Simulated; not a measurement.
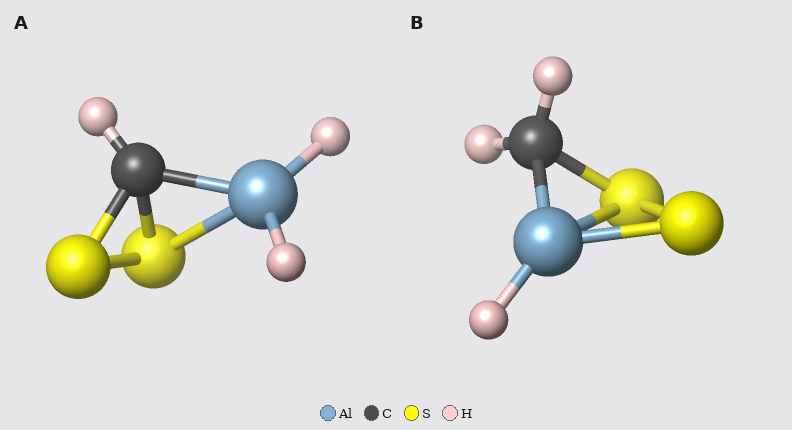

2 stationary structures of one formula. Geometries: PBE0-D4/def2-TZVP. Electronic energies: PBE0-D4/def2-TZVPP, without zero-point energy. No frequency run is at hand to confirm each as a minimum. Each is one conformer, not always the lowest.

Which structure is the most stable?

B is lowest (C1); A lies 1.490 eV above it (C1).

Give E(B) − E(A) in eV at these levels too: r2SCAN-D4/def2-TZVPP; RHF-CCSD(T) (frozen core)/def2-TZVPP; PBE-D4/def2-TZVPP; PBE0-D4/def2-TZVP; PBE0-D4/def2-TZVPP; ωB97M-V/def2-TZVPP; B3LYP-D4/def2-TZVPP.

| level | E(B) − E(A) (eV) |
| --- | --- |
| r2SCAN-D4/def2-TZVPP | −1.483 |
| RHF-CCSD(T) (frozen core)/def2-TZVPP | −1.399 |
| PBE-D4/def2-TZVPP | −1.441 |
| PBE0-D4/def2-TZVP | −1.482 |
| PBE0-D4/def2-TZVPP | −1.490 |
| ωB97M-V/def2-TZVPP | −1.465 |
| B3LYP-D4/def2-TZVPP | −1.468 |

Cost: 14 timed runs behind this (inputs of 7 atoms) took 0.95 to 16 s of wall time each (median 1.7 s), on 2 threads of AMD EPYC 9R45. The hosts were shared, and the program was a development build.
